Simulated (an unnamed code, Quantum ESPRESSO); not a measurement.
# Band offsets of the CdS/Ge(110) superlattice, 5 + 5 layers, a = 5.733 Å, part 2 of 7

Wanted: the band alignment of the CdS/Ge(110) superlattice, 5 + 5 layers, a = 5.733 Å.

Quantum ESPRESSO 7.5; plane-wave DFT, LDA, GBRV ultrasoft pseudopotentials; cross-check by the unnamed code with PAW datasets.

So far. Step 3 (SCF with pw.x of bulk CdS): The run needed 8 iterations to bring the estimated error under 1e-07 Ry.

### Step 4. Bands along a path of bulk CdS

The density is frozen and the levels are solved along a path.

a.bands.in

```
&control
  prefix = 'a.bands'
  outdir = './out'
  pseudo_dir = './pseudo'
  calculation = 'bands'
/
&system
  ibrav = 0
  nat = 4
  ntyp = 2
  ecutwfc = 40
  ecutrho = 200
  occupations = 'smearing'
  smearing = 'fd'
  degauss = 0.002
  nbnd = 26
/
&electrons
  conv_thr = 1e-07
  mixing_beta = 0.5
  electron_maxstep = 120
/
ATOMIC_SPECIES
  Cd  112.4140  cd_lda_v1.uspp.F.UPF
  S   32.0600  s_lda_v1.4.uspp.F.UPF
CELL_PARAMETERS angstrom
  5.73300000000000 0.00000000000000 0.00000000000000
  0.00000000000000 4.05384317654248 0.00000000000000
  0.00000000000000 0.00000000000000 4.05384317654248
ATOMIC_POSITIONS crystal
  Cd  0.000000000000 0.000000000000 0.000000000000
  S   0.250000000000 0.500000000000 0.000000000000
  Cd  0.500000000000 0.500000000000 0.500000000000
  S   0.750000000000 0.000000000000 0.500000000000
K_POINTS crystal_b
6
  0.0000000000 0.0000000000 0.0000000000 20
  1.0000000000 0.0000000000 0.0000000000 1
  0.0000000000 0.0000000000 0.0000000000 20
  0.5000000000 0.0000000000 0.5000000000 1
  0.0000000000 0.0000000000 0.0000000000 20
  0.0000000000 0.5000000000 0.5000000000 1
```

On the command line:

```
> cp -r out/a.save out/a.bands.save
> cp out/a.xml out/a.bands.xml
> OMP_NUM_THREADS=1 mpirun -n 4 pw.x -nk 4 -in a.bands.in > a.bands.out
```

Log:

```text
[banner, memory and clock lines left out]
Program PWSCF v.7.5 starts

          URL

     Atomic positions and unit cell read from directory:
     ./out/a.bands.save/

     Found identity + ( -0.5000 -0.5000 -0.5000) symmetry
     This is a supercell, fractional translations are disabled
     Message from routine setup:
     using ibrav=0 with symmetry is DISCOURAGED, use correct ibrav instead

     G-vector sticks info

     bravais-lattice index     =            0
     lattice parameter (alat)  =      10.8338  a.u.
     unit-cell volume          =     635.7882 (a.u.)^3
     number of atoms/cell      =            4
     number of atomic types    =            2
     number of electrons       =        36.00
     number of Kohn-Sham states=           26
     kinetic-energy cutoff     =      40.0000  Ry
     charge density cutoff     =     200.0000  Ry
     Exchange-correlation=  SLA  PZ   NOGX NOGC
                           (   1   1   0   0   0   0   0)

     celldm(1)=  10.833800  celldm(2)=   0.000000  celldm(3)=   0.000000
     celldm(4)=   0.000000  celldm(5)=   0.000000  celldm(6)=   0.000000

     crystal axes: (cart. coord. in units of alat)
               a(1) = (   1.000000   0.000000   0.000000 )
               a(2) = (   0.000000   0.707107   0.000000 )
               a(3) = (   0.000000   0.000000   0.707107 )

     reciprocal axes: (cart. coord. in units 2 pi/alat)
               b(1) = (  1.000000  0.000000  0.000000 )
               b(2) = (  0.000000  1.414214  0.000000 )
               b(3) = (  0.000000  0.000000  1.414214 )

     PseudoPot. # 1 for Cd read from file:
     ./pseudo/cd_lda_v1.uspp.F.UPF
     Pseudo is Ultrasoft + core correction, Zval = 12.0
     Generated by new atomic code, or converted to UPF format
     Using radial grid of  889 points,  6 beta functions with:
                l(1) =   0
                l(2) =   0
                l(3) =   1
                l(4) =   1
                l(5) =   2
                l(6) =   2
     Q(r) pseudized with  6 coefficients,  rinner =    1.000   1.000   1.000
                                                       1.000   1.000

     PseudoPot. # 2 for S  read from file:
     ./pseudo/s_lda_v1.4.uspp.F.UPF
     Pseudo is Ultrasoft + core correction, Zval =  6.0
     Generated by new atomic code, or converted to UPF format
     Using radial grid of  907 points,  6 beta functions with:
                l(1) =   0
                l(2) =   0
                l(3) =   1
                l(4) =   1
                l(5) =   2
                l(6) =   2
     Q(r) pseudized with  8 coefficients,  rinner =    1.300   1.300   1.300
                                                       1.300   1.300

     atomic species   valence    mass     pseudopotential
     Cd               12.00   112.41400     Cd( 1.00)
     S                 6.00    32.06000     S ( 1.00)

      8 Sym. Ops. (no inversion) found

   Cartesian axes

     site n.     atom                  positions (alat units)
         1        Cd     tau(   1) = (   0.0000000   0.0000000   0.0000000  )
         2        S      tau(   2) = (   0.2500000   0.3535534   0.0000000  )
         3        Cd     tau(   3) = (   0.5000000   0.3535534   0.3535534  )
         4        S      tau(   4) = (   0.7500000   0.0000000   0.3535534  )

     number of k points=    63  Fermi-Dirac smearing, width (Ry)=  0.0020
                       cart. coord. in units 2pi/alat
        k(    1) = (   0.0000000   0.0000000   0.0000000), wk =   0.0317460
        k(    2) = (   0.0500000   0.0000000   0.0000000), wk =   0.0317460
        k(    3) = (   0.1000000   0.0000000   0.0000000), wk =   0.0317460
        k(    4) = (   0.1500000   0.0000000   0.0000000), wk =   0.0317460
        k(    5) = (   0.2000000   0.0000000   0.0000000), wk =   0.0317460
        k(    6) = (   0.2500000   0.0000000   0.0000000), wk =   0.0317460
        k(    7) = (   0.3000000   0.0000000   0.0000000), wk =   0.0317460
        k(    8) = (   0.3500000   0.0000000   0.0000000), wk =   0.0317460
        k(    9) = (   0.4000000   0.0000000   0.0000000), wk =   0.0317460
        k(   10) = (   0.4500000   0.0000000   0.0000000), wk =   0.0317460
        k(   11) = (   0.5000000   0.0000000   0.0000000), wk =   0.0317460
        k(   12) = (   0.5500000   0.0000000   0.0000000), wk =   0.0317460
        k(   13) = (   0.6000000   0.0000000   0.0000000), wk =   0.0317460
        k(   14) = (   0.6500000   0.0000000   0.0000000), wk =   0.0317460
        k(   15) = (   0.7000000   0.0000000   0.0000000), wk =   0.0317460
        k(   16) = (   0.7500000   0.0000000   0.0000000), wk =   0.0317460
        k(   17) = (   0.8000000   0.0000000   0.0000000), wk =   0.0317460
        k(   18) = (   0.8500000   0.0000000   0.0000000), wk =   0.0317460
        k(   19) = (   0.9000000   0.0000000   0.0000000), wk =   0.0317460
        k(   20) = (   0.9500000   0.0000000   0.0000000), wk =   0.0317460
        k(   21) = (   1.0000000   0.0000000   0.0000000), wk =   0.0317460
        k(   22) = (   0.0000000   0.0000000   0.0000000), wk =   0.0317460
        k(   23) = (   0.0250000   0.0000000   0.0353553), wk =   0.0317460
        k(   24) = (   0.0500000   0.0000000   0.0707107), wk =   0.0317460
        k(   25) = (   0.0750000   0.0000000   0.1060660), wk =   0.0317460
        k(   26) = (   0.1000000   0.0000000   0.1414214), wk =   0.0317460
        k(   27) = (   0.1250000   0.0000000   0.1767767), wk =   0.0317460
        k(   28) = (   0.1500000   0.0000000   0.2121320), wk =   0.0317460
        k(   29) = (   0.1750000   0.0000000   0.2474874), wk =   0.0317460
        k(   30) = (   0.2000000   0.0000000   0.2828427), wk =   0.0317460
        k(   31) = (   0.2250000   0.0000000   0.3181981), wk =   0.0317460
        k(   32) = (   0.2500000   0.0000000   0.3535534), wk =   0.0317460
        k(   33) = (   0.2750000   0.0000000   0.3889087), wk =   0.0317460
        k(   34) = (   0.3000000   0.0000000   0.4242641), wk =   0.0317460
        k(   35) = (   0.3250000   0.0000000   0.4596194), wk =   0.0317460
        k(   36) = (   0.3500000   0.0000000   0.4949747), wk =   0.0317460
        k(   37) = (   0.3750000   0.0000000   0.5303301), wk =   0.0317460
        k(   38) = (   0.4000000   0.0000000   0.5656854), wk =   0.0317460
        k(   39) = (   0.4250000   0.0000000   0.6010408), wk =   0.0317460
        k(   40) = (   0.4500000   0.0000000   0.6363961), wk =   0.0317460
        k(   41) = (   0.4750000   0.0000000   0.6717514), wk =   0.0317460
        k(   42) = (   0.5000000   0.0000000   0.7071068), wk =   0.0317460
        k(   43) = (   0.0000000   0.0000000   0.0000000), wk =   0.0317460
[...]
13.2515  13.5512

          k = 0.4000 0.0000 0.5657 (  2723 PWs)   bands (ev):

    -6.2403  -6.1776  -1.7915  -1.7915  -1.7760  -1.7574  -1.3504  -1.3258
    -1.3258  -1.3121  -1.1679  -0.9256   1.2936   1.6439   4.8026   5.0421
     5.2543   5.2544   8.8467   9.2852  12.2765  12.8876  12.8876  13.0555
    13.1100  13.5650

          k = 0.4250 0.0000 0.6010 (  2739 PWs)   bands (ev):

    -6.2194  -6.1837  -1.7879  -1.7879  -1.7793  -1.7686  -1.3353  -1.3213
    -1.3213  -1.3133  -1.0775  -0.9276   1.2356   1.4458   4.9535   5.1004
     5.2219   5.2220   8.8462   9.1087  12.4643  12.8723  12.8723  12.9972
    13.1921  13.5426

          k = 0.4500 0.0000 0.6364 (  2730 PWs)   bands (ev):

    -6.2042  -6.1882  -1.7853  -1.7853  -1.7816  -1.7768  -1.3241  -1.3177
    -1.3177  -1.3141  -1.0010  -0.9289   1.1927   1.2914   5.0738   5.1437
     5.1984   5.1984   8.8444   8.9667  12.6429  12.8597  12.8597  12.9152
    13.2962  13.4876

          k = 0.4750 0.0000 0.6718 (  2732 PWs)   bands (ev):

    -6.1949  -6.1909  -1.7839  -1.7839  -1.7829  -1.7817  -1.3171  -1.3155
    -1.3154  -1.3145  -0.9487  -0.9298   1.1664   1.1920   5.1520   5.1703
     5.1840   5.1841   8.8428   8.8743  12.7874  12.8515  12.8515  12.8654
    13.3614  13.4192

          k = 0.5000 0.0000 0.7071 (  2760 PWs)   bands (ev):

    -6.1918  -6.1918  -1.7836  -1.7835  -1.7834  -1.7834  -1.3149  -1.3149
    -1.3146  -1.3146  -0.9301  -0.9300   1.1575   1.1575   5.1792   5.1792
     5.1792   5.1793   8.8421   8.8422  12.8487  12.8487  12.8487  12.8487
    13.3835  13.3835

          k = 0.0000 0.0000 0.0000 (  2725 PWs)   bands (ev):

    -6.6984  -6.0355  -1.9218  -1.9218  -1.9218  -1.7049  -1.5122  -1.5122
    -1.3594  -1.3594  -1.2551  -0.8654   1.7215   3.9012   3.9012   6.0437
     6.0438   6.0438   6.9794   9.2576  10.2333  12.3216  12.3216  12.3217
    15.1629  16.8521

          k = 0.0000 0.0354 0.0354 (  2725 PWs)   bands (ev):

    -6.6943  -6.0356  -1.9205  -1.9198  -1.9197  -1.7038  -1.5158  -1.5109
    -1.3603  -1.3587  -1.2564  -0.8589   1.7219   3.8886   3.8931   5.9485
     6.0270   6.0271   7.0798   9.2910  10.2575  12.2859  12.3425  12.3425
    15.1347  16.6976

          k = 0.0000 0.0707 0.0707 (  2725 PWs)   bands (ev):

    -6.6821  -6.0357  -1.9162  -1.9136  -1.9136  -1.7005  -1.5259  -1.5072
    -1.3631  -1.3568  -1.2603  -0.8405   1.7230   3.8523   3.8699   5.7328
     5.9778   5.9779   7.3106   9.3897  10.3288  12.1838  12.4043  12.4043
    15.0529  16.3369

          k = 0.0000 0.1061 0.1061 (  2723 PWs)   bands (ev):

    -6.6622  -6.0359  -1.9090  -1.9033  -1.9033  -1.6956  -1.5408  -1.5009
    -1.3674  -1.3538  -1.2668  -0.8125   1.7247   3.7968   3.8340   5.4738
     5.8986   5.8986   7.5929   9.5488  10.4430  12.0283  12.5050  12.5050
    14.9244  15.8877

          k = 0.0000 0.1414 0.1414 (  2729 PWs)   bands (ev):

    -6.6349  -6.0362  -1.8984  -1.8891  -1.8891  -1.6898  -1.5583  -1.4919
    -1.3732  -1.3496  -1.2760  -0.7784   1.7270   3.7286   3.7895   5.2007
     5.7931   5.7932   7.8950   9.7613  10.5933  11.8357  12.6416  12.6416
    14.7591  15.4024

          k = 0.0000 0.1768 0.1768 (  2713 PWs)   bands (ev):

    -6.6009  -6.0366  -1.8842  -1.8710  -1.8710  -1.6835  -1.5763  -1.4800
    -1.3797  -1.3443  -1.2875  -0.7417   1.7297   3.6550   3.7410   4.9237
     5.6661   5.6661   8.2029  10.0184  10.7707  11.6210  12.8106  12.8107
    14.5684  14.9070

          k = 0.0000 0.2121 0.2121 (  2725 PWs)   bands (ev):

    -6.5611  -6.0369  -1.8661  -1.8497  -1.8497  -1.6777  -1.5929  -1.4655
    -1.3866  -1.3382  -1.3012  -0.7059   1.7324   3.5831   3.6933   4.6466
     5.5223   5.5223   8.5074  10.3090  10.9628  11.3969  13.0085  13.0085
    14.3653  14.4189

          k = 0.0000 0.2475 0.2475 (  2719 PWs)   bands (ev):

    -6.5163  -6.0372  -1.8439  -1.8252  -1.8252  -1.6727  -1.6070  -1.4489
    -1.3927  -1.3312  -1.3170  -0.6741   1.7350   3.5196   3.6510   4.3709
     5.3666   5.3667   8.7998  10.6181  11.1539  11.1740  13.2318  13.2319
    13.9556  14.1662

          k = 0.0000 0.2828 0.2828 (  2709 PWs)   bands (ev):

    -6.4678  -6.0374  -1.8180  -1.7979  -1.7979  -1.6689  -1.6176  -1.4312
    -1.3965  -1.3337  -1.3236  -0.6493   1.7371   3.4700   3.6177   4.0974
     5.2037   5.2038   9.0699  10.9205  10.9610  11.3226  13.4776  13.4777
    13.5430  13.9920

          k = 0.0000 0.3182 0.3182 (  2713 PWs)   bands (ev):

    -6.4167  -6.0376  -1.7896  -1.7684  -1.7684  -1.6666  -1.6243  -1.4148
    -1.3959  -1.3492  -1.3157  -0.6334   1.7384   3.4386   3.5966   3.8266
     5.0379   5.0379   9.3048  10.7669  11.1666  11.4421  13.2310  13.7434
    13.7434  13.8694

          k = 0.0000 0.3536 0.3536 (  2703 PWs)   bands (ev):

    -6.3644  -6.0376  -1.7606  -1.7373  -1.7373  -1.6658  -1.6265  -1.4068
    -1.3878  -1.3569  -1.3075  -0.6279   1.7389   3.4278   3.5591   3.5893
     4.8730   4.8730   9.4885  10.6019  11.2685  11.4859  13.1071  13.8246
    14.0268  14.0268

          k = 0.0000 0.3889 0.3889 (  2709 PWs)   bands (ev):

    -6.3122  -6.0376  -1.7343  -1.7052  -1.7052  -1.6666  -1.6243  -1.4148
    -1.3681  -1.3492  -1.2993  -0.6334   1.7385   3.2960   3.4386   3.5966
     4.7125   4.7126   9.6030  10.4784  11.1666  11.4421  13.2310  13.8694
    14.1779  14.3258

          k = 0.0000 0.4243 0.4243 (  2713 PWs)   bands (ev):

    -6.2615  -6.0374  -1.7139  -1.6729  -1.6728  -1.6689  -1.6176  -1.4312
    -1.3338  -1.3334  -1.2913  -0.6493   1.7371   3.0388   3.4700   3.6177
     4.5597   4.5598   9.6383  10.4037  10.9206  11.3226  13.5430  13.9920
    14.1667  14.6386

          k = 0.0000 0.4596 0.4596 (  2707 PWs)   bands (ev):

    -6.2134  -6.0372  -1.7010  -1.6727  -1.6411  -1.6411  -1.6070  -1.4489
    -1.3170  -1.2837  -1.2826  -0.6741   1.7350   2.7900   3.5196   3.6509
     4.4175   4.4176   9.6079  10.3666  10.6181  11.1539  13.9556  14.1662
    14.2294  14.9627

          k = 0.0000 0.4950 0.4950 (  2717 PWs)   bands (ev):

    -6.1694  -6.0369  -1.6952  -1.6776  -1.6111  -1.6111  -1.5929  -1.4655
    -1.3012  -1.2767  -1.2172  -0.7059   1.7324   2.5528   3.5831   3.6933
     4.2884   4.2885   9.5423  10.3090  10.3443  10.9628  14.3524  14.3653
    14.4189  15.2954

          k = 0.0000 0.5303 0.5303 (  2717 PWs)   bands (ev):

    -6.1303  -6.0366  -1.6943  -1.6835  -1.5834  -1.5834  -1.5763  -1.4800
    -1.2875  -1.2705  -1.1418  -0.7417   1.7297   2.3318   3.6550   3.7410
     4.1749   4.1749   9.4669  10.0184  10.3223  10.7706  14.5166  14.5684
    14.9070  15.6324

          k = 0.0000 0.5657 0.5657 (  2717 PWs)   bands (ev):

    -6.0971  -6.0362  -1.6962  -1.6897  -1.5592  -1.5592  -1.5583  -1.4919
    -1.2760  -1.2651  -1.0626  -0.7784   1.7271   2.1331   3.7286   3.7894
     4.0789   4.0790   9.3961   9.7613  10.2977  10.5933  14.6996  14.7592
    15.4024  15.9666

          k = 0.0000 0.6010 0.6010 (  2695 PWs)   bands (ev):

    -6.0705  -6.0359  -1.6992  -1.6956  -1.5408  -1.5391  -1.5391  -1.5009
    -1.2668  -1.2608  -0.9869  -0.8125   1.7248   1.9640   3.7968   3.8339
     4.0023   4.0023   9.3371   9.5488  10.2729  10.4430  14.8776  14.9245
    15.8877  16.2859

          k = 0.0000 0.6364 0.6364 (  2705 PWs)   bands (ev):

    -6.0512  -6.0357  -1.7021  -1.7005  -1.5259  -1.5243  -1.5243  -1.5072
    -1.2603  -1.2576  -0.9234  -0.8405   1.7230   1.8334   3.8523   3.8698
     3.9465   3.9465   9.2934   9.3897  10.2520  10.3288  15.0274  15.0529
    16.3369  16.5680

          k = 0.0000 0.6718 0.6718 (  2720 PWs)   bands (ev):

    -6.0394  -6.0356  -1.7041  -1.7037  -1.5158  -1.5152  -1.5152  -1.5109
    -1.2564  -1.2557  -0.8806  -0.8589   1.7219   1.7502   3.8886   3.8931
     3.9125   3.9126   9.2666   9.2910  10.2382  10.2575  15.1276  15.1348
    16.6976  16.7740

          k = 0.0000 0.7071 0.7071 (  2724 PWs)   bands (ev):

    -6.0355  -6.0355  -1.7049  -1.7048  -1.5123  -1.5122  -1.5122  -1.5120
    -1.2552  -1.2550  -0.8654  -0.8654   1.7215   1.7216   3.9012   3.9012
     3.9012   3.9012   9.2576   9.2576  10.2333  10.2333  15.1629  15.1629
    16.8520  16.8521

     XML data file, pseudopotentials, collected wavefunctions

```

Numbers from this step:

* valence top, on the run's zero: 6.044 eV
* conduction bottom, on the run's zero: 6.979 eV
* gap by band count: 0.9356 eV

Band numbers count within the set of bands kept for display; the cell holds two formula units, so the X point along 001 folds onto the zone centre. The electronic bands at the labelled points (eV, zero at the Fermi level, which the smearing puts inside the gap; v1 is the highest filled band, c1 the lowest empty one):

```
point     v4     v3     v2     v1    c1    c2    c3    c4
    L  -1.35  -1.35  -1.35  -1.35  2.31  2.31  6.32  6.32
    Γ  -2.63  -0.48  -0.48  -0.48  0.45  2.73  3.71  5.79
    X  -2.63  -2.63  -2.63  -2.63  2.73  2.73  3.71  3.71
```

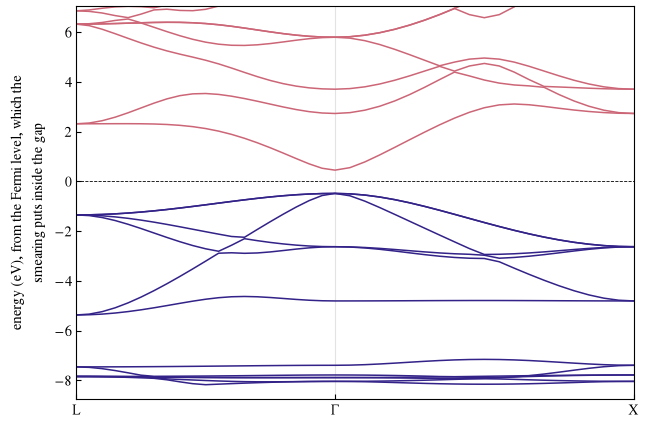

Electronic bands along the path; lines of filled and empty bands in two colours.

### Step 5. Potential by pp.x of bulk CdS

plot_num = 11 writes the bare and Hartree potential, whose mean serves as the common reference.

a.pot.in

```
&inputpp
  prefix = 'a'
  outdir = './out'
  filplot = 'a.pot.dat'
  plot_num = 11
/
```

On the command line:

```
> OMP_NUM_THREADS=1 mpirun -n 4 pp.x -in a.pot.in > a.pot.out
```

Log:

```text
[banner, memory and clock lines left out]
Program POST-PROC v.7.5 starts

          URL

     ./out/a.save/

     IMPORTANT: XC functional enforced from input :
     Exchange-correlation= PZ
                           (   1   1   0   0   0   0   0)
     Any further DFT definition will be discarded
     Please, verify this is what you really want

     Check: negative core charge=   -0.000001

     negative rho (up, down):  3.860E-02 0.000E+00

     Calling punch_plot, plot_num =  11
     Writing data to file  a.pot.dat
     Message from routine chdens:
     namelist plot not found or invalid, exiting
```

Electrostatic potential energy of an electron; zero at the Fermi level, which the smearing puts inside the gap. Table of potential energy, planar mean by z:

```
z (Å)  potential energy, planar mean (eV)
  0.0                               -7.90
  0.5                               -3.14
  1.0                                1.17
  1.5                               -2.76
  2.0                               -7.83
  2.5                               -3.52
  3.0                                1.11
  3.5                               -2.37
```

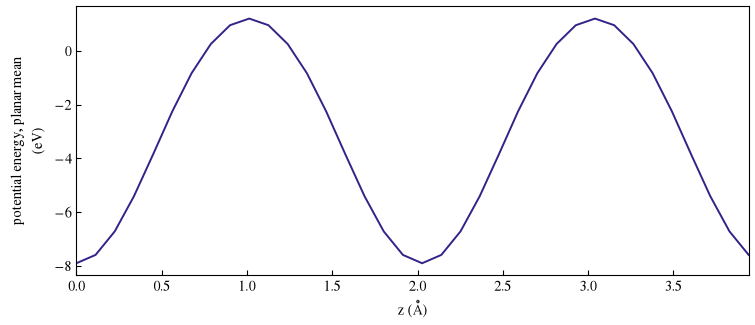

Potential energy, planar mean, plotted against z.

### Step 6. Macroscopic average of bulk CdS

average.x takes the planar mean and smooths it over a window of one repeat.

a.avg.in

```
1
a.pot.dat
1.0
40
3
7.6606533558
```

On the command line:

```
> OMP_NUM_THREADS=1 average.x < a.avg.in > a.avg.out
```

Log:

```text
[banner, memory and clock lines left out]
Program AVERAGE v.7.5 starts

          URL

     Reading header from file  a.pot.dat
     Reading data from file  a.pot.dat
     Output written to file avg.dat

[...]
```

Numbers from this step:

- average.x's running mean over the crystal, on the run's own zero: 3.331 eV
- mean potential by an exact Fourier window over the crystal, on the run's own zero: 3.331 eV

Electrostatic potential energy of an electron; zero at the Fermi level, which the smearing puts inside the gap; window 4.0538 Å. The potential energy, running mean stays at -3.20 eV for z from 0 to 3.95 Å.

[end of part 2 of 7]

[Logs are printed without paths, hosts, clocks, repeated set-up lines and the standing remarks that a program may print on its own settings, such as how far it seeks lower states.]

[Hosts, paths, dates, database ids (printed as entryN), source tags and the programs' standing remarks are cut or masked in the printed files.]

[Maps of the electrostatic potential energy from the unnamed code leave out the sawtooth potential of an applied field or a dipole correction, so their vacuum need not be flat; planar profiles and work functions include it.]
